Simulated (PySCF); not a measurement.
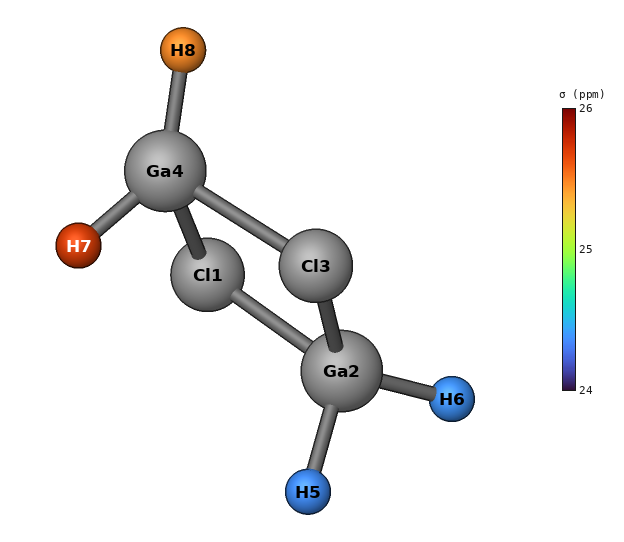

Atoms are coloured by their isotropic NMR shieldings (H only, the others grey). Geometry: a frame of a GFN2-xTB molecular-dynamics simulation, not a minimum. Level of theory: GIAO PBE0/pcSseg-1 NMR shielding, non-relativistic, gas phase (PySCF 2.14.0).

Q: Which H atom is the most shielded (lowest chemical shift)?

A: H7 (25.68 ppm).

Q: Which H atom is the least shielded (highest chemical shift)?

A: H5 (24.37 ppm).

Q: How wide is the range of H shifts?

A: 1.31 ppm.

Give the isotropic NMR shieldings of the H atoms atom by atom.

```tsv
atom	σ (ppm)
H5	24.37
H6	24.39
H7	25.68
H8	25.46
```

The PBE0/pcSseg-1 NMR shielding run behind this (8 atoms in its input) needed 33 s of wall time on one thread (processor not recorded).
